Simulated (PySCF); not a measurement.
## NMR shielding calculation, with input and output: C4H7B

- system: C4H7B, SMILES BC(C)=C=C
- method: GIAO PBE0/pcSseg-1 NMR shielding, non-relativistic, gas phase (PySCF 2.14.0)

The geometry comes from this level: GFN2-xTB. Figures and captions count atoms from 1; the log counts them from 0 in places.

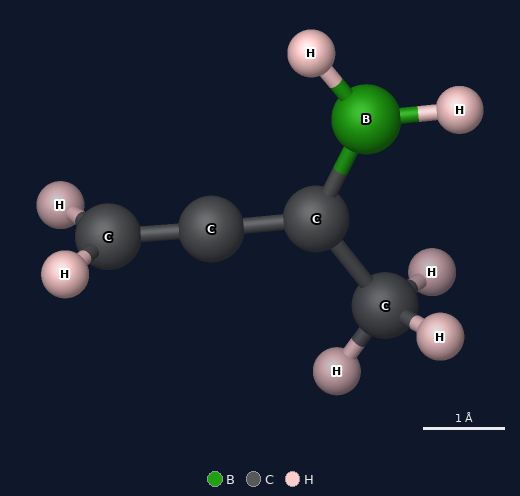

Fig. 1: The structure as given in the input (ball-and-stick view, seen at a tilt).

The input:
```
{"job": {"kind": "nmr", "xc": "PBE0", "basis": "pcSseg-1"}, "charge": 0, "multiplicity": 1}
B     -0.953453     1.296945     0.778500
C     -0.312462     0.091006     0.072573
C     -1.160431    -1.039771    -0.467861
C      0.993526     0.041348    -0.062447
C      2.279398     0.022262    -0.180586
H     -2.116005     1.350044     0.899572
H     -0.275647     2.156096     1.190648
H     -1.885351    -0.649420    -1.180140
H     -0.552297    -1.795366    -0.961830
H     -1.710900    -1.508557     0.346454
H      2.780752     0.452827    -1.033004
H      2.914068    -0.418099     0.572093
```

The first line tells a small driver script what to run in PySCF; the rest is the geometry in Å.

Run as:
```bash
OMP_NUM_THREADS=1 python <driver script> task.json out
```

Log:
```
coarse grid: 9776 points
cycle   1  E = -181.0903273350  dE =  4.414e-01  |g| = 3.202e-01  |ddm| = 3.175e+00
cycle   2  E = -181.0908493776  dE = -5.220e-04  |g| = 3.347e-01  |ddm| = 6.510e-01
cycle   3  E = -181.1191920088  dE = -2.834e-02  |g| = 8.374e-02  |ddm| = 3.396e-01
cycle   4  E = -181.1208675270  dE = -1.676e-03  |g| = 2.393e-02  |ddm| = 9.239e-02
cycle   5  E = -181.1210172870  dE = -1.498e-04  |g| = 5.930e-03  |ddm| = 2.588e-02
cycle   6  E = -181.1210285311  dE = -1.124e-05  |g| = 1.125e-03  |ddm| = 7.230e-03
cycle   7  E = -181.1210288471  dE = -3.159e-07  |g| = 3.276e-04  |ddm| = 1.237e-03
final grid: 93648 points
cycle   8  E = -181.1506605366  dE = -2.586e-05  |g| = 5.884e-03  |ddm| = 2.821e-02
cycle   9  E = -181.1506604973  dE =  3.929e-08  |g| = 5.964e-03  |ddm| = 1.167e-02
cycle  10  E = -181.1506701708  dE = -9.673e-06  |g| = 9.413e-04  |ddm| = 6.194e-03
cycle  11  E = -181.1506703927  dE = -2.219e-07  |g| = 2.034e-04  |ddm| = 8.444e-04
cycle  12  E = -181.1506704029  dE = -1.026e-08  |g| = 5.901e-05  |ddm| = 2.115e-04
cycle  13  E = -181.1506704040  dE = -1.053e-09  |g| = 7.784e-06  |ddm| = 6.740e-05
cycle  14  E = -181.1506704040  dE = -1.364e-11  |g| = 3.300e-06  |ddm| = 1.125e-05
```

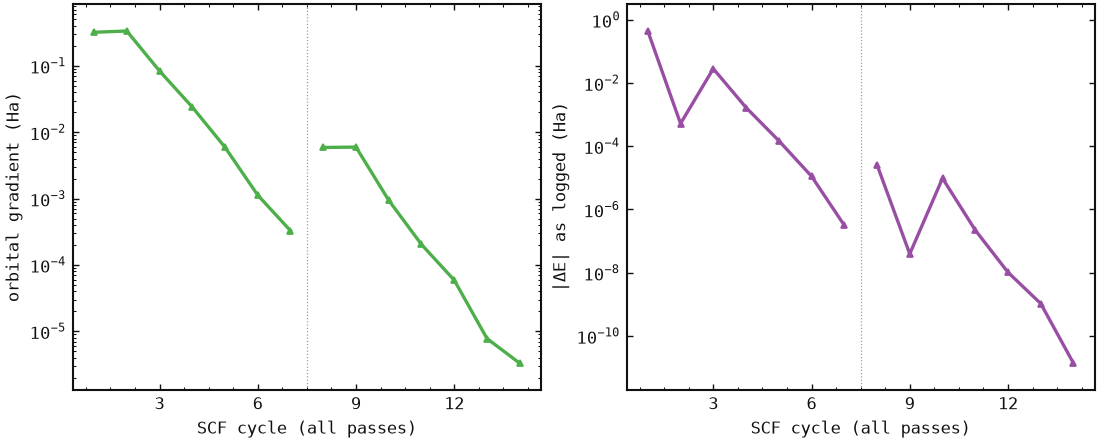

Fig. 2: Convergence of the self-consistent field: orbital gradient and size of the energy change against the SCF cycle. The dotted line marks the change from a coarse to the final integration grid. The first 7 cycles use a coarse grid, the final grid takes over at cycle 8, and the field converges after 14 cycles in all.

```
converged SCF energy = -181.1506704040

GIAO shielding tensors (ppm)
atom      isotropic    diamagn.    paramagn.     s11        s22        s33       span
  0 B       25.294     192.305    -167.011    -30.530    -17.792    124.204    154.734
  1 C       77.401     259.376    -181.975     -8.152     65.796    174.559    182.711
  2 C      164.768     246.659     -81.891    149.189    163.145    181.971     32.782
  3 C      -52.311     262.737    -315.048    -90.919    -73.844      7.831     98.749
  4 C      118.558     263.161    -144.602     36.409    149.883    169.383    132.974
  5 H       24.556      30.359      -5.803     18.099     27.520     28.049      9.950
  6 H       24.632      29.978      -5.346     18.536     27.519     27.840      9.304
  7 H       29.460      29.474      -0.014     26.073     27.240     35.067      8.994
  8 H       29.876      30.112      -0.237     25.871     29.262     34.495      8.624
  9 H       29.433      29.429       0.003     26.084     27.205     35.009      8.925
 10 H       26.928      30.094      -3.166     25.052     25.533     30.199      5.147
 11 H       26.931      30.101      -3.170     25.054     25.539     30.199      5.145
```

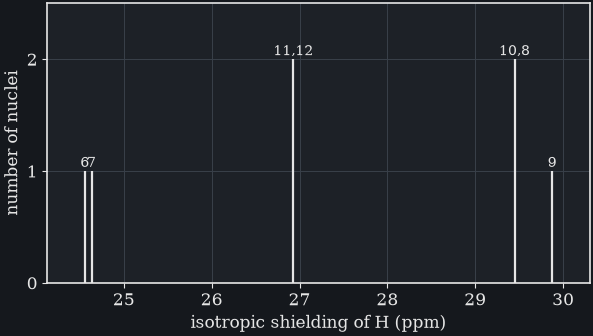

Fig. 3: Isotropic shieldings of the hydrogen nuclei in this fixed geometry, labelled by atom number; shielding grows to the right, so chemical shift grows to the left. The least shielded is H6 (24.6 ppm), the most shielded H9 (29.9 ppm).

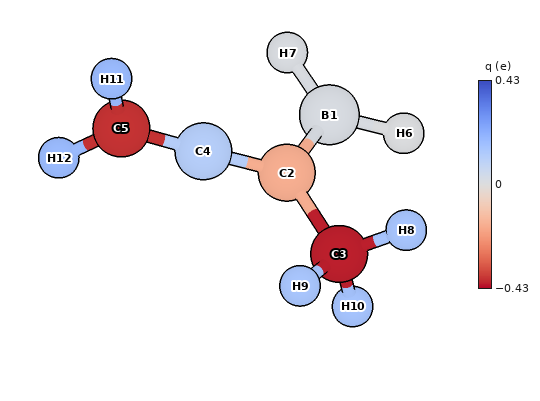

Fig. 4: IAO charges, as the colour of each atom (ball-and-stick view, seen at a tilt; atoms are numbered from 1 in the order of the input). By element: B +0.02, C −0.41 to +0.11 and H +0.01 to +0.18 e.

Results in brief:

- outcome: converged
- total energy: −181.150670 hartree
- HOMO: −7.75 eV
- LUMO: −1.82 eV
- dipole moment: 1.21 D
- isotropic shielding, B: 25.3 ppm
- isotropic shielding, C: −52.3 to 164.8 ppm
- isotropic shielding, H: 24.6 to 29.9 ppm
- hardware: 1 CPU thread, shared host
- wall time: 9.5 s
- peak memory: 0.55 GiB

Hardware used: one thread of Arm Neoverse V1. The machine was shared with other jobs.
